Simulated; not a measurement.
# Molecular dynamics of ZnH2Cl2 (part 1 of 3)

- system: ZnH2Cl2
- method: RKS B3LYP-D4/def2-TZVP

It belongs to a series of runs on one base structure; here: dynamics from the highest image of the converged band. Figures and captions count atoms from 1; the log counts them from 0 in places.

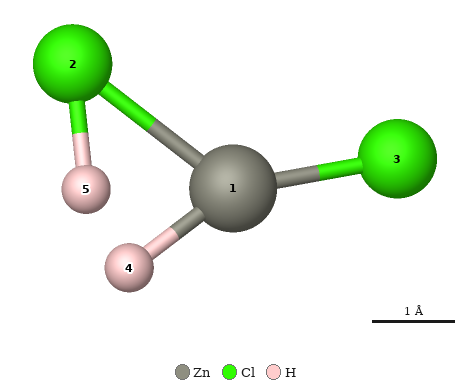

**Figure 1.** The structure as given in the input (ball-and-stick view, seen at an oblique angle; atoms are numbered from 1 in the order of the input). Sticks mark near contacts. Bond lengths as drawn: Cl–H 1.56 Å, Cl–Zn 2.11 to 2.49 Å and H–Zn 1.67 Å.

Summary

| quantity | value |
| --- | --- |
| outcome | finished |
| mean temperature over the second half | 1293 K |
| trajectory | 200 steps, 100 fs |
| ensemble | nve |
| temperature in the input | 300.0 K |
| time step | 0.5 fs |
| potential energy (last step) | −73502.3591 eV |
| mean-field energy (last step) | −73502.2355 eV |
| largest force (length of the vector) (last step) | 1.074 eV/Å |
| hardware | 4 threads of Arm Neoverse V2, 24 GiB of memory available, shared host |
| wall time | 5.6 min (CPU time 21 min) |
| peak memory | 0.36 GiB |

Remarks

So short a trajectory is not equilibrated.

Input
```yaml
crystal:
  periodic: [false, false, false]
  atoms:
    - { symbol: Zn, position_ang: [-0.631609, 0.0, -0.139903] }
    - { symbol: Cl, position_ang: [0.196125, -1.0e-06, 2.209236] }
    - { symbol: Cl, position_ang: [0.390456, 0.0, -1.988936] }
    - { symbol: H, position_ang: [-1.998849, 0.0, 0.817044] }
    - { symbol: H, position_ang: [-1.241023, 0.0, 1.605961] }
basis:
  gaussian: { orbitals: def2-TZVP }
hamiltonian:
  xc: b3lyp
  dispersion: d4
md:
  timestep: 0.5
  n_steps: 200
  ensemble: nve
  temperature: 300.0
  initial_velocities: maxwell_boltzmann
  seed: 4260
```

Launched with:
```bash
dft run input.yaml --threads 4 --pin off --max-ram 5120MiB --backend cpu --events-out ev --progress --plain --runs-dir out
```

The program's output
```
Engine: dft, aarch64-unknown-linux-gnu
Functional definition: B3LYP
  parameter a0 = 0.2
  parameter ax = 0.72
  parameter ac = 0.81
  exchange = (1 - a0 - ax)*slater_x + ax*b88_x + a0*exact_x
  correlation = (1 - ac)*vwn_rpa_c + ac*lyp_c
1139 factors; their error is unknown
mean field evaluation 1: about -73498.8579 eV, gradient 4.5e1 eV
mean field evaluation 2: about -73492.9077 eV, gradient 9.4e1 eV
mean field evaluation 4: about -73501.5330 eV, gradient 1.9e0 eV
mean field evaluation 8: about -73501.5366 eV, gradient 2.2e-2 eV
mean field evaluation 16: about -73501.6588 eV, gradient 3.8e-5 eV
mean field -73501.65877465 eV, -2701.1361387546 hartree, gradient 3.8e-5 eV, S^2 0.000000; 0 other end points of the search recorded, 0 dependent functions left out
the calculation of the forces begins
reference -73501.65902042 eV, -2701.1361477866 hartree; 33, 33 occupied and 101, 101 virtual orbitals, 1139 factors
md step     0: t =     0.00 fs  T =   300.0 K  F+E_penalty+E_count = -73501.82519844 eV  E_kin = 0.116334 eV  conserved = -73501.70886444 eV  (28 SCF iters)
these checks for a lower state are left out or cut short: starts, cluster_reference, orbital_swaps, neighbouring_geometries, increment
1139 factors; their error is unknown
mean field -73501.65765235 eV, -2701.1360975109 hartree, gradient 2.6e-5 eV, S^2 0.000000; 0 other end points of the search recorded, 0 dependent functions left out
the calculation of the forces begins
reference -73501.65789816 eV, -2701.1361065441 hartree; 33, 33 occupied and 101, 101 virtual orbitals, 1139 factors
md step     1: t =     0.50 fs  T =   296.8 K  F+E_penalty+E_count = -73501.82396930 eV  E_kin = 0.115112 eV  conserved = -73501.70885703 eV  (30 SCF iters, 3 dispersion substeps)
[... from here on the SCF iterations and repeated set-up lines of each step are left out, up to the last step ...]
md step     2: t =     1.00 fs  T =   287.4 K  F+E_penalty+E_count = -73501.82026647 eV  E_kin = 0.111429 eV  conserved = -73501.70883780 eV  (30 SCF iters, 3 dispersion substeps)
md step     3: t =     1.50 fs  T =   272.3 K  F+E_penalty+E_count = -73501.81439060 eV  E_kin = 0.105582 eV  conserved = -73501.70880882 eV  (31 SCF iters, 3 dispersion substeps)
md step     4: t =     2.00 fs  T =   252.8 K  F+E_penalty+E_count = -73501.80679676 eV  E_kin = 0.098024 eV  conserved = -73501.70877287 eV  (31 SCF iters, 3 dispersion substeps)
md step     5: t =     2.50 fs  T =   230.3 K  F+E_penalty+E_count = -73501.79805045 eV  E_kin = 0.089317 eV  conserved = -73501.70873310 eV  (30 SCF iters, 3 dispersion substeps)
md step     6: t =     3.00 fs  T =   206.5 K  F+E_penalty+E_count = -73501.78877802 eV  E_kin = 0.080085 eV  conserved = -73501.70869268 eV  (31 SCF iters, 3 dispersion substeps)
md step     7: t =     3.50 fs  T =   183.0 K  F+E_penalty+E_count = -73501.77961649 eV  E_kin = 0.070962 eV  conserved = -73501.70865454 eV  (31 SCF iters, 3 dispersion substeps)
md step     8: t =     4.00 fs  T =   161.3 K  F+E_penalty+E_count = -73501.77116691 eV  E_kin = 0.062546 eV  conserved = -73501.70862122 eV  (32 SCF iters, 3 dispersion substeps)
md step     9: t =     4.50 fs  T =   142.8 K  F+E_penalty+E_count = -73501.76395440 eV  E_kin = 0.055360 eV  conserved = -73501.70859475 eV  (31 SCF iters, 3 dispersion substeps)
md step    10: t =     5.00 fs  T =   128.5 K  F+E_penalty+E_count = -73501.75839641 eV  E_kin = 0.049820 eV  conserved = -73501.70857660 eV  (32 SCF iters, 3 dispersion substeps)
md step    11: t =     5.50 fs  T =   119.2 K  F+E_penalty+E_count = -73501.75478020 eV  E_kin = 0.046213 eV  conserved = -73501.70856764 eV  (25 SCF iters, 3 dispersion substeps)
md step    12: t =     6.00 fs  T =   115.2 K  F+E_penalty+E_count = -73501.75324921 eV  E_kin = 0.044681 eV  conserved = -73501.70856809 eV  (24 SCF iters, 3 dispersion substeps)
md step    13: t =     6.50 fs  T =   116.6 K  F+E_penalty+E_count = -73501.75379875 eV  E_kin = 0.045221 eV  conserved = -73501.70857770 eV  (24 SCF iters, 3 dispersion substeps)
md step    14: t =     7.00 fs  T =   123.0 K  F+E_penalty+E_count = -73501.75628002 eV  E_kin = 0.047684 eV  conserved = -73501.70859562 eV  (24 SCF iters, 3 dispersion substeps)
md step    15: t =     7.50 fs  T =   133.6 K  F+E_penalty+E_count = -73501.76041306 eV  E_kin = 0.051793 eV  conserved = -73501.70862042 eV  (24 SCF iters, 3 dispersion substeps)
md step    16: t =     8.00 fs  T =   147.4 K  F+E_penalty+E_count = -73501.76580868 eV  E_kin = 0.057158 eV  conserved = -73501.70865023 eV  (32 SCF iters, 3 dispersion substeps)
md step    17: t =     8.50 fs  T =   163.3 K  F+E_penalty+E_count = -73501.77199886 eV  E_kin = 0.063316 eV  conserved = -73501.70868262 eV  (32 SCF iters, 3 dispersion substeps)
md step    18: t =     9.00 fs  T =   179.9 K  F+E_penalty+E_count = -73501.77847543 eV  E_kin = 0.069761 eV  conserved = -73501.70871479 eV  (32 SCF iters, 3 dispersion substeps)
md step    19: t =     9.50 fs  T =   196.0 K  F+E_penalty+E_count = -73501.78473486 eV  E_kin = 0.075991 eV  conserved = -73501.70874372 eV  (28 SCF iters, 3 dispersion substeps)
md step    20: t =    10.00 fs  T =   210.3 K  F+E_penalty+E_count = -73501.79032689 eV  E_kin = 0.081561 eV  conserved = -73501.70876637 eV  (32 SCF iters, 3 dispersion substeps)
md step    21: t =    10.50 fs  T =   222.1 K  F+E_penalty+E_count = -73501.79490289 eV  E_kin = 0.086123 eV  conserved = -73501.70877997 eV  (32 SCF iters, 3 dispersion substeps)
md step    22: t =    11.00 fs  T =   230.7 K  F+E_penalty+E_count = -73501.79825949 eV  E_kin = 0.089477 eV  conserved = -73501.70878241 eV  (32 SCF iters, 3 dispersion substeps)
md step    23: t =    11.50 fs  T =   236.2 K  F+E_penalty+E_count = -73501.80037209 eV  E_kin = 0.091600 eV  conserved = -73501.70877239 eV  (32 SCF iters, 3 dispersion substeps)
md step    24: t =    12.00 fs  T =   239.0 K  F+E_penalty+E_count = -73501.80141338 eV  E_kin = 0.092663 eV  conserved = -73501.70874992 eV  (32 SCF iters, 3 dispersion substeps)
md step    25: t =    12.50 fs  T =   239.9 K  F+E_penalty+E_count = -73501.80175181 eV  E_kin = 0.093035 eV  conserved = -73501.70871637 eV  (31 SCF iters, 3 dispersion substeps)
md step    26: t =    13.00 fs  T =   240.5 K  F+E_penalty+E_count = -73501.80192749 eV  E_kin = 0.093253 eV  conserved = -73501.70867489 eV  (31 SCF iters, 3 dispersion substeps)
md step    27: t =    13.50 fs  T =   242.3 K  F+E_penalty+E_count = -73501.80260348 eV  E_kin = 0.093974 eV  conserved = -73501.70862983 eV  (31 SCF iters, 3 dispersion substeps)
md step    28: t =    14.00 fs  T =   247.3 K  F+E_penalty+E_count = -73501.80449606 eV  E_kin = 0.095909 eV  conserved = -73501.70858667 eV  (31 SCF iters, 3 dispersion substeps)
md step    29: t =    14.50 fs  T =   257.2 K  F+E_penalty+E_count = -73501.80828875 eV  E_kin = 0.099737 eV  conserved = -73501.70855152 eV  (31 SCF iters, 3 dispersion substeps)
md step    30: t =    15.00 fs  T =   273.4 K  F+E_penalty+E_count = -73501.81453871 eV  E_kin = 0.106008 eV  conserved = -73501.70853026 eV  (31 SCF iters, 3 dispersion substeps)
md step    31: t =    15.50 fs  T =   296.7 K  F+E_penalty+E_count = -73501.82358654 eV  E_kin = 0.115058 eV  conserved = -73501.70852826 eV  (31 SCF iters, 3 dispersion substeps)
md step    32: t =    16.00 fs  T =   327.3 K  F+E_penalty+E_count = -73501.83547793 eV  E_kin = 0.126928 eV  conserved = -73501.70854968 eV  (31 SCF iters, 3 dispersion substeps)
md step    33: t =    16.50 fs  T =   364.4 K  F+E_penalty+E_count = -73501.84990502 eV  E_kin = 0.141308 eV  conserved = -73501.70859741 eV  (31 SCF iters, 3 dispersion substeps)
md step    34: t =    17.00 fs  T =   406.2 K  F+E_penalty+E_count = -73501.86617120 eV  E_kin = 0.157498 eV  conserved = -73501.70867285 eV  (31 SCF iters, 3 dispersion substeps)
md step    35: t =    17.50 fs  T =   449.8 K  F+E_penalty+E_count = -73501.88318334 eV  E_kin = 0.174408 eV  conserved = -73501.70877513 eV  (30 SCF iters, 3 dispersion substeps)
md step    36: t =    18.00 fs  T =   491.5 K  F+E_penalty+E_count = -73501.89948279 eV  E_kin = 0.190584 eV  conserved = -73501.70889919 eV  (30 SCF iters, 3 dispersion substeps)
md step    37: t =    18.50 fs  T =   526.9 K  F+E_penalty+E_count = -73501.91334163 eV  E_kin = 0.204309 eV  conserved = -73501.70903286 eV  (27 SCF iters, 3 dispersion substeps)
md step    38: t =    19.00 fs  T =   551.4 K  F+E_penalty+E_count = -73501.92296814 eV  E_kin = 0.213815 eV  conserved = -73501.70915309 eV  (30 SCF iters, 3 dispersion substeps)
md step    39: t =    19.50 fs  T =   561.3 K  F+E_penalty+E_count = -73501.92686959 eV  E_kin = 0.217645 eV  conserved = -73501.70922417 eV  (30 SCF iters, 3 dispersion substeps)
md step    40: t =    20.00 fs  T =   554.9 K  F+E_penalty+E_count = -73501.92438190 eV  E_kin = 0.215177 eV  conserved = -73501.70920465 eV  (30 SCF iters, 3 dispersion substeps)
md step    41: t =    20.50 fs  T =   534.3 K  F+E_penalty+E_count = -73501.91626009 eV  E_kin = 0.207195 eV  conserved = -73501.70906478 eV  (30 SCF iters, 3 dispersion substeps)
md step    42: t =    21.00 fs  T =   506.1 K  F+E_penalty+E_count = -73501.90505927 eV  E_kin = 0.196246 eV  conserved = -73501.70881349 eV  (30 SCF iters, 3 dispersion substeps)
md step    43: t =    21.50 fs  T =   480.7 K  F+E_penalty+E_count = -73501.89491949 eV  E_kin = 0.186401 eV  conserved = -73501.70851837 eV  (30 SCF iters, 3 dispersion substeps)
md step    44: t =    22.00 fs  T =   469.9 K  F+E_penalty+E_count = -73501.89049550 eV  E_kin = 0.182202 eV  conserved = -73501.70829374 eV  (31 SCF iters, 3 dispersion substeps)
md step    45: t =    22.50 fs  T =   482.2 K  F+E_penalty+E_count = -73501.89524238 eV  E_kin = 0.186995 eV  conserved = -73501.70824706 eV  (31 SCF iters, 3 dispersion substeps)
md step    46: t =    23.00 fs  T =   519.4 K  F+E_penalty+E_count = -73501.90984430 eV  E_kin = 0.201431 eV  conserved = -73501.70841374 eV  (31 SCF iters, 3 dispersion substeps)
md step    47: t =    23.50 fs  T =   575.0 K  F+E_penalty+E_count = -73501.93171900 eV  E_kin = 0.222988 eV  conserved = -73501.70873137 eV  (31 SCF iters, 3 dispersion substeps)
md step    48: t =    24.00 fs  T =   636.7 K  F+E_penalty+E_count = -73501.95595697 eV  E_kin = 0.246880 eV  conserved = -73501.70907679 eV  (31 SCF iters, 3 dispersion substeps)
md step    49: t =    24.50 fs  T =   690.7 K  F+E_penalty+E_count = -73501.97716666 eV  E_kin = 0.267833 eV  conserved = -73501.70933392 eV  (30 SCF iters, 3 dispersion substeps)
md step    50: t =    25.00 fs  T =   726.7 K  F+E_penalty+E_count = -73501.99124519 eV  E_kin = 0.281804 eV  conserved = -73501.70944169 eV  (30 SCF iters, 3 dispersion substeps)
md step    51: t =    25.50 fs  T =   740.0 K  F+E_penalty+E_count = -73501.99635507 eV  E_kin = 0.286955 eV  conserved = -73501.70940036 eV  (30 SCF iters, 3 dispersion substeps)
md step    52: t =    26.00 fs  T =   731.7 K  F+E_penalty+E_count = -73501.99298059 eV  E_kin = 0.283731 eV  conserved = -73501.70924925 eV  (30 SCF iters, 3 dispersion substeps)
md step    53: t =    26.50 fs  T =   707.4 K  F+E_penalty+E_count = -73501.98336685 eV  E_kin = 0.274327 eV  conserved = -73501.70903978 eV  (30 SCF iters, 3 dispersion substeps)
md step    54: t =    27.00 fs  T =   675.4 K  F+E_penalty+E_count = -73501.97073665 eV  E_kin = 0.261918 eV  conserved = -73501.70881877 eV  (30 SCF iters, 3 dispersion substeps)
md step    55: t =    27.50 fs  T =   644.5 K  F+E_penalty+E_count = -73501.95855548 eV  E_kin = 0.249934 eV  conserved = -73501.70862122 eV  (26 SCF iters, 3 dispersion substeps)
md step    56: t =    28.00 fs  T =   622.7 K  F+E_penalty+E_count = -73501.94995781 eV  E_kin = 0.241486 eV  conserved = -73501.70847179 eV  (29 SCF iters, 3 dispersion substeps)
md step    57: t =    28.50 fs  T =   616.2 K  F+E_penalty+E_count = -73501.94733243 eV  E_kin = 0.238944 eV  conserved = -73501.70838803 eV  (30 SCF iters, 3 dispersion substeps)
md step    58: t =    29.00 fs  T =   628.3 K  F+E_penalty+E_count = -73501.95202569 eV  E_kin = 0.243642 eV  conserved = -73501.70838326 eV  (29 SCF iters, 3 dispersion substeps)
md step    59: t =    29.50 fs  T =   659.3 K  F+E_penalty+E_count = -73501.96412433 eV  E_kin = 0.255657 eV  conserved = -73501.70846708 eV  (30 SCF iters, 3 dispersion substeps)
md step    60: t =    30.00 fs  T =   705.7 K  F+E_penalty+E_count = -73501.98231329 eV  E_kin = 0.273671 eV  conserved = -73501.70864276 eV  (30 SCF iters, 3 dispersion substeps)
md step    61: t =    30.50 fs  T =   760.6 K  F+E_penalty+E_count = -73502.00385306 eV  E_kin = 0.294953 eV  conserved = -73501.70890035 eV  (30 SCF iters, 3 dispersion substeps)
md step    62: t =    31.00 fs  T =   813.8 K  F+E_penalty+E_count = -73502.02477873 eV  E_kin = 0.315572 eV  conserved = -73501.70920644 eV  (30 SCF iters, 3 dispersion substeps)
md step    63: t =    31.50 fs  T =   853.5 K  F+E_penalty+E_count = -73502.04046639 eV  E_kin = 0.330971 eV  conserved = -73501.70949557 eV  (30 SCF iters, 3 dispersion substeps)
md step    64: t =    32.00 fs  T =   869.1 K  F+E_penalty+E_count = -73502.04668807 eV  E_kin = 0.337018 eV  conserved = -73501.70966989 eV  (30 SCF iters, 3 dispersion substeps)
md step    65: t =    32.50 fs  T =   854.9 K  F+E_penalty+E_count = -73502.04111751 eV  E_kin = 0.331494 eV  conserved = -73501.70962346 eV  (30 SCF iters, 3 dispersion substeps)
md step    66: t =    33.00 fs  T =   813.8 K  F+E_penalty+E_count = -73502.02487993 eV  E_kin = 0.315580 eV  conserved = -73501.70930025 eV  (30 SCF iters, 3 dispersion substeps)
md step    67: t =    33.50 fs  T =   759.5 K  F+E_penalty+E_count = -73502.00326834 eV  E_kin = 0.294502 eV  conserved = -73501.70876649 eV  (30 SCF iters, 3 dispersion substeps)
md step    68: t =    34.00 fs  T =   712.7 K  F+E_penalty+E_count = -73501.98460658 eV  E_kin = 0.276372 eV  conserved = -73501.70823439 eV  (30 SCF iters, 3 dispersion substeps)
md step    69: t =    34.50 fs  T =   693.8 K  F+E_penalty+E_count = -73501.97701093 eV  E_kin = 0.269038 eV  conserved = -73501.70797244 eV  (29 SCF iters, 3 dispersion substeps)
md step    70: t =    35.00 fs  T =   712.5 K  F+E_penalty+E_count = -73501.98442837 eV  E_kin = 0.276298 eV  conserved = -73501.70813061 eV  (29 SCF iters, 3 dispersion substeps)
md step    71: t =    35.50 fs  T =   762.9 K  F+E_penalty+E_count = -73502.00446047 eV  E_kin = 0.295834 eV  conserved = -73501.70862688 eV  (30 SCF iters, 3 dispersion substeps)
md step    72: t =    36.00 fs  T =   826.1 K  F+E_penalty+E_count = -73502.02956536 eV  E_kin = 0.320357 eV  conserved = -73501.70920874 eV  (30 SCF iters, 3 dispersion substeps)
md step    73: t =    36.50 fs  T =   879.7 K  F+E_penalty+E_count = -73502.05077257 eV  E_kin = 0.341145 eV  conserved = -73501.70962736 eV  (26 SCF iters, 3 dispersion substeps)
md step    74: t =    37.00 fs  T =   906.9 K  F+E_penalty+E_count = -73502.06143788 eV  E_kin = 0.351673 eV  conserved = -73501.70976475 eV  (29 SCF iters, 3 dispersion substeps)
md step    75: t =    37.50 fs  T =   901.3 K  F+E_penalty+E_count = -73502.05914205 eV  E_kin = 0.349499 eV  conserved = -73501.70964271 eV  (30 SCF iters, 3 dispersion substeps)
md step    76: t =    38.00 fs  T =   866.8 K  F+E_penalty+E_count = -73502.04550130 eV  E_kin = 0.336143 eV  conserved = -73501.70935810 eV  (30 SCF iters, 3 dispersion substeps)
md step    77: t =    38.50 fs  T =   814.3 K  F+E_penalty+E_count = -73502.02477266 eV  E_kin = 0.315756 eV  conserved = -73501.70901665 eV  (30 SCF iters, 3 dispersion substeps)
md step    78: t =    39.00 fs  T =   757.0 K  F+E_penalty+E_count = -73502.00223541 eV  E_kin = 0.293537 eV  conserved = -73501.70869852 eV  (30 SCF iters, 3 dispersion substeps)
md step    79: t =    39.50 fs  T =   707.8 K  F+E_penalty+E_count = -73501.98290435 eV  E_kin = 0.274452 eV  conserved = -73501.70845272 eV  (30 SCF iters, 3 dispersion substeps)
md step    80: t =    40.00 fs  T =   676.7 K  F+E_penalty+E_count = -73501.97070706 eV  E_kin = 0.262403 eV  conserved = -73501.70830381 eV  (30 SCF iters, 3 dispersion substeps)
md step    81: t =    40.50 fs  T =   669.9 K  F+E_penalty+E_count = -73501.96804090 eV  E_kin = 0.259778 eV  conserved = -73501.70826244 eV  (30 SCF iters, 3 dispersion substeps)
md step    82: t =    41.00 fs  T =   689.1 K  F+E_penalty+E_count = -73501.97556960 eV  E_kin = 0.267238 eV  conserved = -73501.70833191 eV  (30 SCF iters, 3 dispersion substeps)
md step    83: t =    41.50 fs  T =   731.5 K  F+E_penalty+E_count = -73501.99216383 eV  E_kin = 0.283654 eV  conserved = -73501.70850958 eV  (30 SCF iters, 3 dispersion substeps)
md step    84: t =    42.00 fs  T =   789.6 K  F+E_penalty+E_count = -73502.01496487 eV  E_kin = 0.306182 eV  conserved = -73501.70878294 eV  (30 SCF iters, 3 dispersion substeps)
```
